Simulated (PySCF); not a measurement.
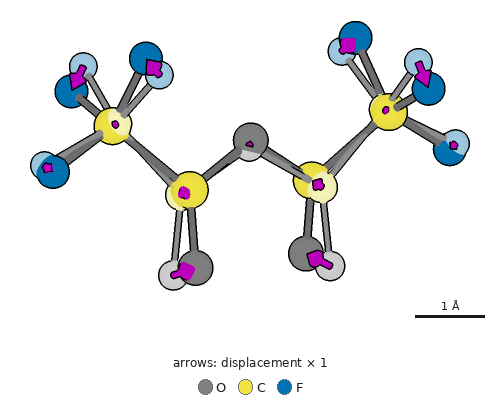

This is a relaxation of C$_{4}$O$_{3}$F$_{6}$. The starting structure is drawn faded, the final one solid; purple arrows show the displacements, at their true length. The two geometries are superimposed by the best rigid fit.

Style: ball-and-stick. Shown at a tilt.

The start comes from GFN2-xTB. Its atoms were then displaced at random by about 0.01 Å.

All numbers below come from PySCF 2.14.0, density-fitted response routines, PBE0-D3(BJ)/def2-SVP geometry optimisation, gas phase. 

> What happened in the run?

The energy falls by 15.2 kJ/mol in 18 geometry steps. An O atom moves most after the best rigid fit: 0.58 Å. By element the largest moves are O 0.58 Å, F 0.45 Å, C 0.22 Å. Some distances before and after: C–O 1.413 → 1.366 Å, C–F 1.350 → 1.316 Å, C–C 1.566 → 1.540 Å, C–O 1.353 → 1.367 Å. Among the angles between lasting bonds that change: O–C–C 128.3° → 125.1°. Cost: 2.8 min on 2 threads of Intel(R) Xeon(R) Platinum 8488C (shared host).
